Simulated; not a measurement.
In doubt: masses and optical values from hybrid runs of this build are listed as unsure (in some of the runs), which bears on the screening that GW takes from such a start.

Two G0W0 runs on SiC (honeycomb monolayer).

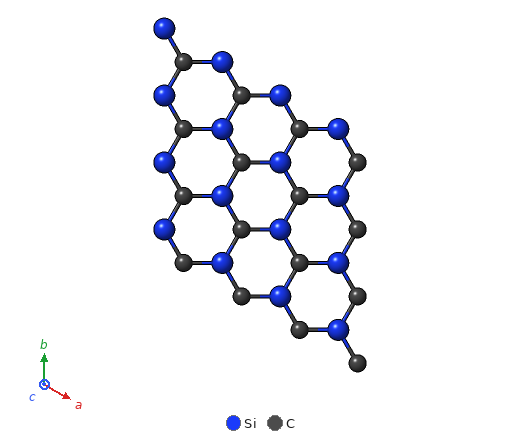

The structure (silicon blue, carbon dark grey). 4×4×1 cells are drawn.

The cell holds 2 atoms: 1 Si and 1 C. Its edges and angles: a = 3.097 Å, b = 3.097 Å, c = 23.200 Å, α = 90.0°, β = 90.0°, γ = 120.0°. Vacuum lies along c.

```
Si C
1.0
     3.09658    0.00000    0.00000
    -1.54829    2.68172    0.00000
     0.00000    0.00000   23.20000
Si C
1 1
Direct
  0.33333 0.66667 0.50000
  0.66667 0.33333 0.50000
```

The structure was relaxed with PBE. The runs that relaxed it are not among those shown. PAW set soft_2, made with PBE.

The first (start PBE, 6×6×1 mesh, 234 empty bands, screening to 66 eV; 1 × NVIDIA H100 80GB HBM3 (shared by 3 runs) with 3 threads of AMD EPYC 7R13 (Zen 3), shared host) gave, on its mesh: starting gap 2.54 eV, G0W0 gap 3.89 eV, mean of 1 + 4πα/V (set by the cell height) 1.80, 6.2 s.

The second gave: starting gap 3.40 eV, G0W0 gap 4.49 eV, mean of 1 + 4πα/V (set by the cell height) 1.59, 55 s.

Question: What was changed in the input? Choose among start, files, mesh, bands and cutoff, frequency model or another key.

Changed: start from PBE to HSE06 and mesh from 6×6×1 to 9×9×1. A jump of this size in the start, with ε∞ moving the other way, marks another functional. Other changes could give like numbers; this is the one that was made.

Limits: not at the basis limit; coarse mesh for a sheet.

[Paths, hosts, dates, memory and timing lines, banners, echoed tables and standing remarks are left out of the program output.]

[Logs are printed without paths, hosts, clocks, repeated set-up lines and the standing remarks that a program may print on its own settings, such as how far it seeks lower states.]

[Runs of the session that timed out or met a known fault of the program may be left out.]

[Cells called generated may have been cut or substituted from an entry of the Crystallography Open Database or the Materials Project.]

[Hosts, paths, dates, database ids (printed as entryN), source tags and the programs' standing remarks are cut or masked in the printed files.]
